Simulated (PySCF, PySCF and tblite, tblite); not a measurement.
# C5H11NS: a path driven as rotation about a bond, and NMR exchange

Aim: the barrier and rate of rotation about a bond in C5H11NS (`CC(C)N(C)C=S`), and what it does to NMR lines.

Computed with tblite 0.8.0 (tight binding) and PySCF 2.14.0 (DFT, with response routines of our own); each step states its level. Atoms count from 0 throughout.

## 1. The starting structure

18 atoms, charge 0, multiplicity 1; geometry from: force field or distance geometry start.

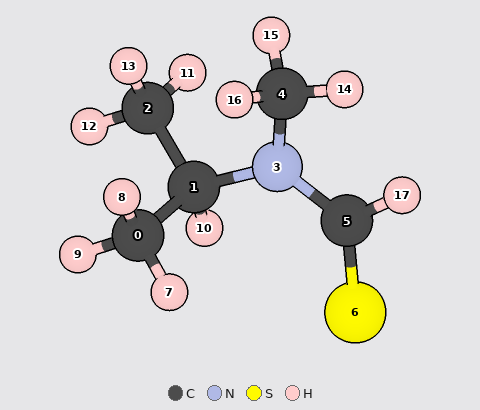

The starting geometry (carbon dark grey, nitrogen light blue, sulfur yellow, hydrogen pink), atoms numbered.

## 2. GFN2-xTB relaxation, start minimum

Job settings and geometry (Å):

```
{"job": {"xc": "GFN2-xTB", "basis": "xTB", "kind": "relax"}, "charge": 0, "multiplicity": 1}
C     -1.299600    -1.145300     0.332400
C     -0.721200     0.145000    -0.266000
C     -1.050500     1.340600     0.628200
N      0.740100    -0.001000    -0.503900
C      1.644600     0.153800     0.645500
C      1.268500    -0.486100    -1.696900
S      0.461900    -0.910700    -3.092900
H     -1.090100    -2.001800    -0.300400
H     -0.889900    -1.359400     1.325800
H     -2.399600    -1.058000     0.438300
H     -1.207300     0.312900    -1.222400
H     -0.623800     2.257800     0.219400
H     -2.149800     1.486600     0.687200
H     -0.689500     1.217800     1.646600
H      2.673600    -0.080100     0.369300
H      1.614900     1.196600     0.986200
H      1.335900    -0.504500     1.452800
H      2.373100    -0.557800    -1.660800
```

Run with:

```
$ OMP_NUM_THREADS=1 python ens_run.py task.json out
```

One launch serves the whole session.

Standard output:

```text
step      E/eV     max force
  0    -611.65534    1.586
  1    -611.75333    0.931
  2    -611.79204    0.624
  3    -611.81656    0.441
  4    -611.83195    0.428
  5    -611.84490    0.358
  6    -611.85530    0.284
  7    -611.86432    0.240
  8    -611.86933    0.172
  9    -611.87247    0.152
 10    -611.87509    0.141
 11    -611.87791    0.154
 12    -611.88057    0.134
 13    -611.88261    0.096
 14    -611.88415    0.101
 15    -611.88533    0.083
 16    -611.88610    0.072
 17    -611.88653    0.055
 18    -611.88684    0.045
 19    -611.88716    0.043
 20    -611.88751    0.058
 21    -611.88787    0.051
 22    -611.88822    0.052
 23    -611.88856    0.054
 24    -611.88884    0.043
 25    -611.88902    0.032
 26    -611.88913    0.027
 27    -611.88923    0.028
 28    -611.88934    0.032
 29    -611.88947    0.040
 30    -611.88961    0.031
 31    -611.88974    0.032
 32    -611.88988    0.031
 33    -611.89004    0.036
 34    -611.89018    0.035
 35    -611.89030    0.026
 36    -611.89040    0.024
 37    -611.89051    0.026
 38    -611.89063    0.026
 39    -611.89073    0.021
 40    -611.89082    0.020
 41    -611.89092    0.022
 42    -611.89105    0.034
 43    -611.89119    0.032
 44    -611.89132    0.028
 45    -611.89146    0.029
 46    -611.89159    0.024
 47    -611.89170    0.025
 48    -611.89175    0.016
 49    -611.89178    0.013
 50    -611.89180    0.013
 51    -611.89184    0.016
 52    -611.89187    0.014
 53    -611.89190    0.014
 54    -611.89193    0.016
 55    -611.89198    0.020
 56    -611.89205    0.030
 57    -611.89216    0.030
 58    -611.89227    0.029
 59    -611.89239    0.030
 60    -611.89254    0.030
 61    -611.89272    0.041
 62    -611.89288    0.033
 63    -611.89298    0.017
 64    -611.89304    0.018
 65    -611.89309    0.018
 66    -611.89314    0.017
 67    -611.89317    0.012
 68    -611.89320    0.010
 69    -611.89322    0.012
 70    -611.89324    0.011
 71    -611.89326    0.010
 72    -611.89328    0.011
 73    -611.89331    0.013
 74    -611.89335    0.015
 75    -611.89339    0.014
 76    -611.89343    0.012
 77    -611.89346    0.013
 78    -611.89349    0.013
 79    -611.89352    0.012
 80    -611.89354    0.010
 81    -611.89356    0.007
 82    -611.89357    0.006
 83    -611.89357    0.006
 84    -611.89358    0.008
 85    -611.89359    0.006
 86    -611.89359    0.005
 87    -611.89360    0.005
 88    -611.89360    0.007
 89    -611.89361    0.008
 90    -611.89362    0.007
 91    -611.89362    0.007
 92    -611.89363    0.007
 93    -611.89364    0.011
 94    -611.89366    0.011
 95    -611.89368    0.012
 96    -611.89371    0.014
 97    -611.89375    0.018
 98    -611.89380    0.023
 99    -611.89384    0.019
100    -611.89387    0.008
101    -611.89388    0.008
102    -611.89388    0.008
103    -611.89389    0.009
104    -611.89390    0.007
105    -611.89391    0.007
106    -611.89392    0.009
107    -611.89393    0.013
108    -611.89395    0.013
109    -611.89396    0.010
110    -611.89397    0.008
111    -611.89398    0.007
112    -611.89399    0.011
113    -611.89399    0.011
114    -611.89400    0.007
115    -611.89401    0.005
116    -611.89401    0.006
117    -611.89401    0.006
118    -611.89402    0.005
119    -611.89402    0.005
120    -611.89403    0.005
121    -611.89403    0.004
122    -611.89403    0.004
123    -611.89404    0.003
```

Gain 0.239 eV; displacement 0.16 Å root mean square.

## 3. Relaxed scan, rotation

Job settings and geometry (Å):

```
{"job": {"xc": "GFN2-xTB", "basis": "xTB", "coordinate": [["t", [6, 5, 3, 1], 0.25], ["t", [6, 5, 3, 4], 0.25], ["t", [17, 5, 3, 1], 0.25], ["t", [17, 5, 3, 4], 0.25]], "kind": "drive"}, "charge": 0, "multiplicity": 1}
C     -1.269411    -1.175152     0.412051
C     -0.700520     0.077618    -0.254008
C     -1.033643     1.337133     0.539386
N      0.734116    -0.058908    -0.465639
C      1.615311     0.090154     0.665326
C      1.216800    -0.335232    -1.675399
S      0.351316    -0.545120    -3.048338
H     -0.998195    -2.058101    -0.161463
H     -0.898743    -1.286729     1.428846
H     -2.352884    -1.108097     0.448652
H     -1.133454     0.163436    -1.257279
H     -0.564614     2.208066     0.087493
H     -2.109548     1.488229     0.531992
H     -0.709521     1.254510     1.574177
H      2.609466    -0.272137     0.409647
H      1.693904     1.138725     0.963614
H      1.241737    -0.487723     1.511128
H      2.299124    -0.424355    -1.721843
```

Standard output:

```text
point  coordinate     E/eV
  0     14.100     -611.84887
  1     28.400     -611.71653
  2     42.800     -611.51267
  3     57.300     -611.23929
  4     73.200     -610.98289
  5     90.000     -610.86511
  6    106.800     -610.99686
  7    122.300     -611.24867
  8    137.200     -611.51094
  9    151.600     -611.71917
 10    165.700     -611.84556
 11    179.900     -611.88687
```

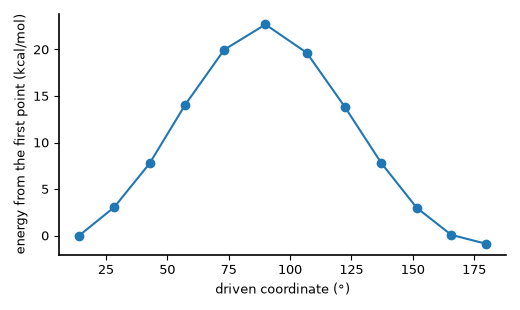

Energy along the scan.

## 4. Nudged elastic band, leg 1

Changed since step 3:

```diff
@@ -1,2 +1,2 @@
-{"job": {"xc": "GFN2-xTB", "basis": "xTB", "coordinate": [["t", [6, 5, 3, 1], 0.25], ["t", [6, 5, 3, 4], 0.25], ["t", [17, 5, 3, 1], 0.25], ["t", [17, 5, 3, 4], 0.25]], "kind": "drive"}, "charge": 0, "multiplicity": 1}
+{"job": {"xc": "GFN2-xTB", "basis": "xTB", "kind": "neb"}, "charge": 0, "multiplicity": 1}
 C     -1.269411    -1.175152     0.412051
```

Standard output:

```text
image   E - E0 / eV
  0       0.0000
  1       0.0424
  2       0.4420
  3       1.0277
  4       0.4458
  5       0.0382
  6       0.0006
```

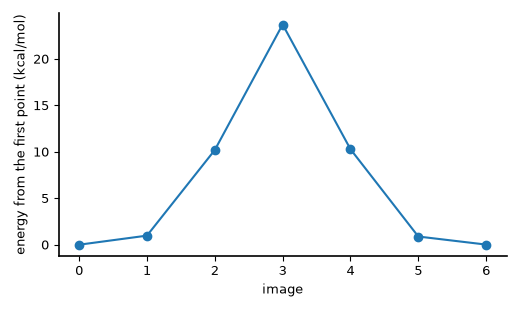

Energy along the band.

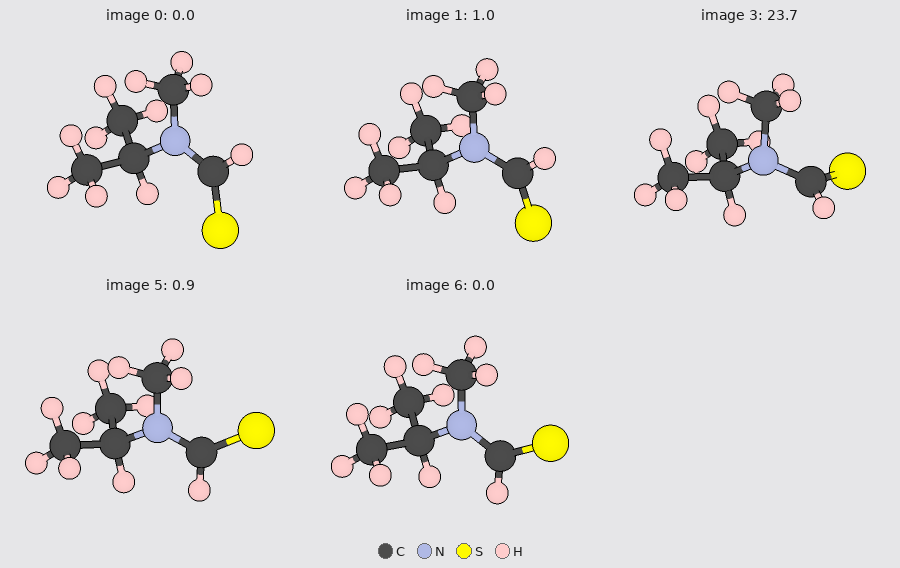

Images along the band, with energies in kcal/mol.

## 5. Saddle search, leg 1

Job settings and geometry (Å):

```
{"job": {"xc": "GFN2-xTB", "basis": "xTB", "kind": "saddle"}, "charge": 0, "multiplicity": 1}
C     -1.274411    -1.246327     0.704443
C     -0.707331    -0.188778    -0.241672
C     -1.052704     1.222936     0.233129
N      0.730752    -0.448379    -0.423767
C      1.601230     0.022428     0.642154
C      1.206383    -0.082144    -1.687129
S      1.305371     1.415418    -2.297175
H     -0.994785    -2.239480     0.364021
H     -0.900307    -1.107060     1.715109
H     -2.358430    -1.173192     0.727079
H     -1.157523    -0.342704    -1.230477
H     -0.600170     1.967858    -0.417273
H     -2.131014     1.357663     0.207836
H     -0.709190     1.386516     1.251457
H      2.584898    -0.426622     0.501448
H      1.714496     1.113581     0.653671
H      1.201995    -0.311409     1.596015
H      1.540738    -0.920305    -2.298868
```

Standard output:

```text
step      E/eV     max force
  0    -610.86632   0.0086
  1    -610.86687   0.0373
  2    -610.86683   0.0103
  3    -610.86691   0.0190
  4    -610.86693   0.0051
  5    -610.86693   0.0000
lowest wavenumbers (cm-1): -342.8 77.8 157.8 190.3 202.3 234.9
```

Point group C1; 1 imaginary mode, 343i cm⁻¹, carried by H17, C5, S6. Steps downhill from it reached both ends.

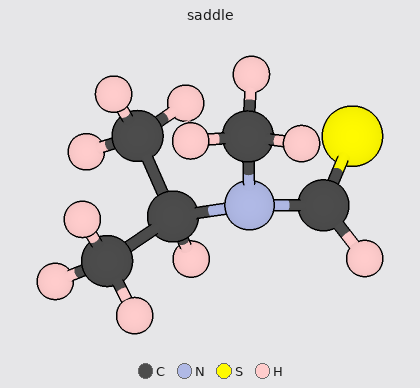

The saddle point.

## 6. Saddle search, other pyramid

Job settings and geometry (Å):

```
{"job": {"xc": "GFN2-xTB", "basis": "xTB", "kind": "saddle"}, "charge": 0, "multiplicity": 1}
C      1.408325    -0.723816     1.892266
C      1.763682    -1.031611     0.438106
C      2.012214    -2.526534     0.234897
N      0.727906    -0.449240    -0.431265
C     -0.515975    -1.196802    -0.527789
C      1.205112    -0.064577    -1.688570
S      1.313876     1.441488    -2.275692
H      1.167804     0.329983     2.001936
H      0.555404    -1.312455     2.219421
H      2.253229    -0.961319     2.533117
H      2.684936    -0.488524     0.192019
H      2.220831    -2.742800    -0.810264
H      2.872324    -2.831952     0.825219
H      1.152000    -3.110799     0.552003
H     -1.257617    -0.560376    -1.011520
H     -0.418273    -2.122014    -1.108993
H     -0.863242    -1.431582     0.474691
H      1.537156    -0.894223    -2.313097
```

Standard output:

```text
step      E/eV     max force
  0    -610.78951   0.6049
  1    -610.82381   0.0577
  2    -610.82406   0.0180
  3    -610.82406   0.0073
  4    -610.82407   0.0022
lowest wavenumbers (cm-1): -334.7 61.6 161.5 174.8 200.3 216.7
```

Point group C1; 1 imaginary mode, 335i cm⁻¹, carried by H17, C5, S6. Steps downhill from it reached both ends.

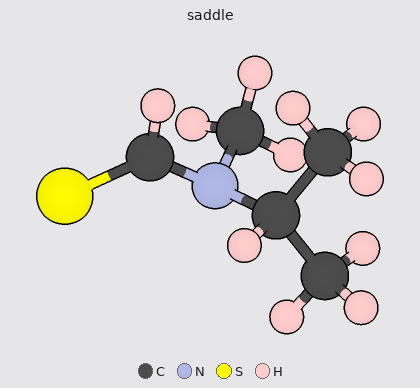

The saddle point.

## 7. Shieldings, start: PBE0/pcSseg-1 in tetrahydrofuran

Job settings and geometry (Å):

```
{"job": {"kind": "nmr", "xc": "PBE0", "basis": "pcSseg-1", "solvent": "tetrahydrofuran", "pop": false}, "charge": 0, "multiplicity": 1}
C     -1.269411    -1.175152     0.412051
C     -0.700520     0.077618    -0.254008
C     -1.033643     1.337133     0.539386
N      0.734116    -0.058908    -0.465639
C      1.615311     0.090154     0.665326
C      1.216800    -0.335232    -1.675399
S      0.351316    -0.545120    -3.048338
H     -0.998195    -2.058101    -0.161463
H     -0.898743    -1.286729     1.428846
H     -2.352884    -1.108097     0.448652
H     -1.133454     0.163436    -1.257279
H     -0.564614     2.208066     0.087493
H     -2.109548     1.488229     0.531992
H     -0.709521     1.254510     1.574177
H      2.609466    -0.272137     0.409647
H      1.693904     1.138725     0.963614
H      1.241737    -0.487723     1.511128
H      2.299124    -0.424355    -1.721843
```

Standard output:

```text
coarse grid: 14936 points
cycle   1  E = -649.5126534675  dE =  7.844e-01  |g| = 4.455e-01  |ddm| = 3.655e+00
cycle   2  E = -649.4628700856  dE =  4.978e-02  |g| = 6.528e-01  |ddm| = 1.143e+00
cycle   3  E = -649.5656991855  dE = -1.028e-01  |g| = 1.274e-01  |ddm| = 7.016e-01
cycle   4  E = -649.5693651196  dE = -3.666e-03  |g| = 3.713e-02  |ddm| = 1.404e-01
cycle   5  E = -649.5696466103  dE = -2.815e-04  |g| = 1.388e-02  |ddm| = 3.905e-02
cycle   6  E = -649.5696907030  dE = -4.409e-05  |g| = 3.298e-03  |ddm| = 1.291e-02
cycle   7  E = -649.5696931655  dE = -2.463e-06  |g| = 9.023e-04  |ddm| = 3.610e-03
final grid: 137872 points
cycle   8  E = -649.6131929666  dE = -4.781e-05  |g| = 1.087e-02  |ddm| = 3.503e-02
cycle   9  E = -649.6131563417  dE =  3.662e-05  |g| = 1.591e-02  |ddm| = 2.616e-02
cycle  10  E = -649.6132226796  dE = -6.634e-05  |g| = 2.810e-03  |ddm| = 1.772e-02
cycle  11  E = -649.6132243929  dE = -1.713e-06  |g| = 2.973e-04  |ddm| = 2.181e-03
cycle  12  E = -649.6132244063  dE = -1.344e-08  |g| = 1.404e-04  |ddm| = 3.315e-04
cycle  13  E = -649.6132244109  dE = -4.591e-09  |g| = 4.832e-05  |ddm| = 1.504e-04
cycle  14  E = -649.6132244114  dE = -5.000e-10  |g| = 9.383e-06  |ddm| = 4.277e-05
converged SCF energy = -649.6132244114

GIAO shielding tensors (ppm)
atom      isotropic    diamagn.    paramagn.     s11        s22        s33       span
  0 C      168.354     248.254     -79.899    147.688    166.240    191.135     43.447
  1 C      138.908     245.938    -107.030    107.586    147.848    161.290     53.704
  2 C      166.646     248.775     -82.130    152.285    159.824    187.828     35.542
  3 N       65.749     332.705    -266.956   -104.814    124.477    177.584    282.399
  4 C      149.126     247.547     -98.421    126.981    135.330    185.068     58.087
  5 C       -9.627     251.462    -261.089   -137.153      0.537    107.735    244.889
  6 S      300.509    1058.212    -757.704    -94.623    259.002    737.147    831.770
  7 H       30.654      30.724      -0.070     25.550     29.330     37.082     11.532
  8 H       30.339      31.127      -0.788     26.084     29.559     35.374      9.290
  9 H       30.639      30.049       0.590     26.526     27.654     37.737     11.211
 10 H       25.866      32.201      -6.335     20.431     24.885     32.283     11.852
 11 H       30.578      30.851      -0.273     26.269     27.927     37.539     11.269
 12 H       30.374      29.928       0.446     26.047     27.741     37.334     11.287
 13 H       30.315      31.393      -1.078     26.590     29.295     35.059      8.469
 14 H       28.438      30.136      -1.698     24.513     27.110     33.690      9.177
 15 H       28.431      30.269      -1.838     23.810     26.958     34.525     10.715
 16 H       28.406      30.964      -2.557     23.468     27.979     33.771     10.303
 17 H       22.564      29.385      -6.821     17.804     20.666     29.222     11.418
```

It took 21 s on 1 thread of Arm Neoverse V2, shared host; peak memory 1 GiB.

This run: HOMO -6.22 eV, LUMO -0.75 eV; dipole 6.76 D.

## 8. Shieldings, saddle of leg 1: PBE0/pcSseg-1 in tetrahydrofuran

Job settings and geometry (Å):

```
{"job": {"kind": "nmr", "xc": "PBE0", "basis": "pcSseg-1", "solvent": "tetrahydrofuran", "pop": false}, "charge": 0, "multiplicity": 1}
C     -1.270736    -1.237247     0.718356
C     -0.709245    -0.190406    -0.243125
C     -1.055800     1.225503     0.218349
N      0.727906    -0.449240    -0.431265
C      1.601152    -0.000436     0.641779
C      1.205112    -0.064577    -1.688570
S      1.313876     1.441488    -2.275692
H     -0.955731    -2.231006     0.412440
H     -0.927475    -1.059430     1.734010
H     -2.356577    -1.193957     0.712306
H     -1.163202    -0.356817    -1.228235
H     -0.615404     1.964920    -0.446457
H     -2.135060     1.354271     0.205426
H     -0.699958     1.403207     1.230124
H      2.586258    -0.440612     0.484051
H      1.709055     1.090508     0.681274
H      1.208672    -0.361946     1.588327
H      1.537156    -0.894223    -2.313097
```

Standard output:

```text
coarse grid: 14936 points
cycle   1  E = -649.4665768986  dE =  7.238e-01  |g| = 4.349e-01  |ddm| = 3.686e+00
cycle   2  E = -649.4321951462  dE =  3.438e-02  |g| = 5.856e-01  |ddm| = 8.629e-01
cycle   3  E = -649.5138899723  dE = -8.169e-02  |g| = 1.233e-01  |ddm| = 5.351e-01
cycle   4  E = -649.5175371106  dE = -3.647e-03  |g| = 4.167e-02  |ddm| = 1.495e-01
cycle   5  E = -649.5179783540  dE = -4.412e-04  |g| = 8.945e-03  |ddm| = 4.743e-02
cycle   6  E = -649.5179947200  dE = -1.637e-05  |g| = 3.189e-03  |ddm| = 1.157e-02
cycle   7  E = -649.5179967508  dE = -2.031e-06  |g| = 7.104e-04  |ddm| = 3.054e-03
final grid: 137872 points
cycle   8  E = -649.5616631645  dE = -4.406e-05  |g| = 1.101e-02  |ddm| = 3.422e-02
cycle   9  E = -649.5616166655  dE =  4.650e-05  |g| = 1.699e-02  |ddm| = 2.620e-02
cycle  10  E = -649.5616935100  dE = -7.684e-05  |g| = 2.755e-03  |ddm| = 1.794e-02
cycle  11  E = -649.5616954516  dE = -1.942e-06  |g| = 2.419e-04  |ddm| = 2.412e-03
cycle  12  E = -649.5616954635  dE = -1.186e-08  |g| = 8.267e-05  |ddm| = 2.996e-04
cycle  13  E = -649.5616954649  dE = -1.382e-09  |g| = 3.237e-05  |ddm| = 8.812e-05
cycle  14  E = -649.5616954651  dE = -2.476e-10  |g| = 5.228e-06  |ddm| = 2.878e-05
converged SCF energy = -649.5616954651

GIAO shielding tensors (ppm)
atom      isotropic    diamagn.    paramagn.     s11        s22        s33       span
  0 C      162.737     247.411     -84.674    136.908    159.550    191.752     54.843
  1 C      130.305     245.560    -115.255     92.234    137.197    161.484     69.250
  2 C      169.889     249.570     -79.681    154.618    165.817    189.233     34.615
  3 N      163.512     328.888    -165.376     90.486    156.116    243.935    153.450
  4 C      149.500     247.462     -97.961    112.724    155.009    180.767     68.043
  5 C      -98.033     252.360    -350.393   -306.203    -97.499    109.603    415.806
  6 S     -507.161    1057.212   -1564.374  -1593.063   -655.837    727.416   2320.479
  7 H       30.550      30.490       0.060     26.387     27.796     37.466     11.079
  8 H       30.185      31.035      -0.851     26.908     29.503     34.143      7.235
  9 H       30.489      29.793       0.696     26.351     28.055     37.062     10.712
 10 H       28.787      32.947      -4.159     25.508     28.216     32.638      7.130
 11 H       29.370      31.031      -1.661     23.220     28.692     36.199     12.978
 12 H       30.878      30.483       0.395     26.340     28.521     37.773     11.433
 13 H       30.393      31.700      -1.306     27.350     29.535     34.295      6.945
 14 H       29.266      29.623      -0.357     24.607     27.084     36.108     11.501
 15 H       29.209      30.906      -1.697     24.814     28.294     34.519      9.705
 16 H       28.823      31.329      -2.506     24.629     28.053     33.787      9.158
 17 H       20.209      28.785      -8.576     16.428     18.150     26.051      9.624
```

It took 27 s on 1 thread of Arm Neoverse V2, shared host; peak memory 0.93 GiB.

Key values: HOMO -6.45 eV, LUMO -2.33 eV; dipole 2.43 D.

Orbitals, density, ELF and potential are computed afterwards from the orbital file.

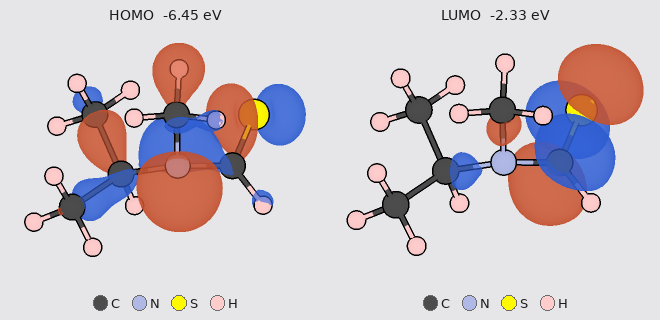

PBE0/pcSseg-1 orbitals near the gap, drawn at the value that encloses 70 % of each; the two colours are the two signs.

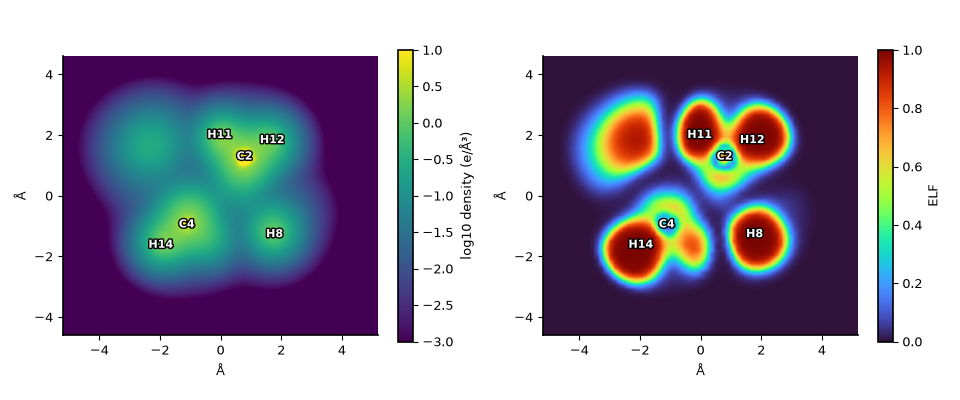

Density (left) and ELF (right) in a plane through or near 6 of the atoms.

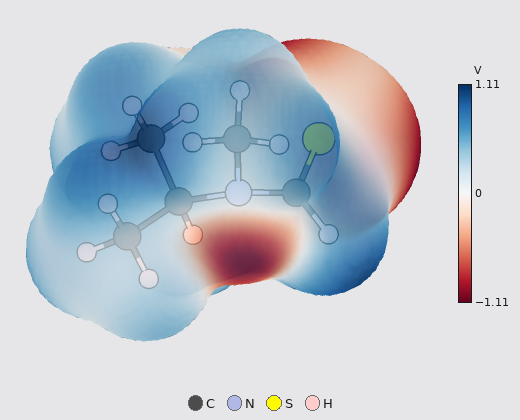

The potential that a unit positive charge feels on the 0.002 e/bohr³ surface, from -1.11 V near S6 to 0.98 V near H16.

(Part 1 of 2 ends here.)
